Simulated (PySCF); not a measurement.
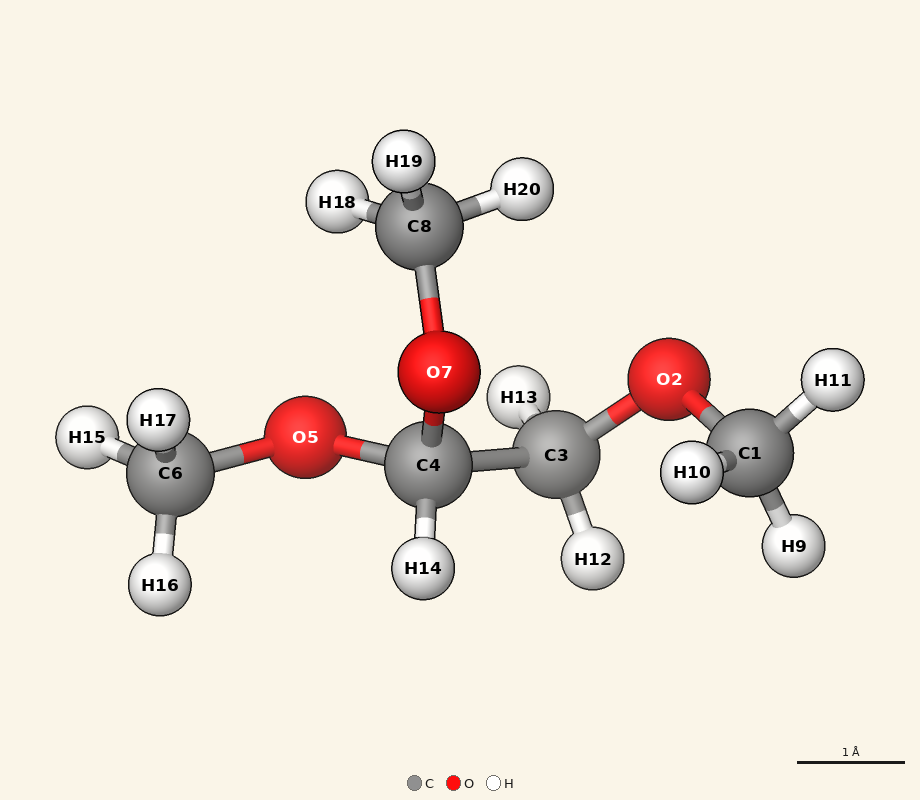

Geometry: a frame of a GFN2-xTB molecular-dynamics simulation, not a minimum.

Which atoms are bonded, and how long are the bonds? Leave out bonds to hydrogen.

```json
{"bond": "C1–O2", "length (Å)": "1.417", "order": "single"}
{"bond": "O2–C3", "length (Å)": "1.349", "order": "single"}
{"bond": "C3–C4", "length (Å)": "1.560", "order": "single"}
{"bond": "C4–O5", "length (Å)": "1.380", "order": "single"}
{"bond": "C4–O7", "length (Å)": "1.438", "order": "single"}
{"bond": "O5–C6", "length (Å)": "1.429", "order": "single"}
{"bond": "O7–C8", "length (Å)": "1.422", "order": "single"}
```

Time and hardware: the PBE0/pcSseg-1 NMR shielding run behind this (20 atoms in its input) needed 88 s of wall time on one thread (processor not recorded).
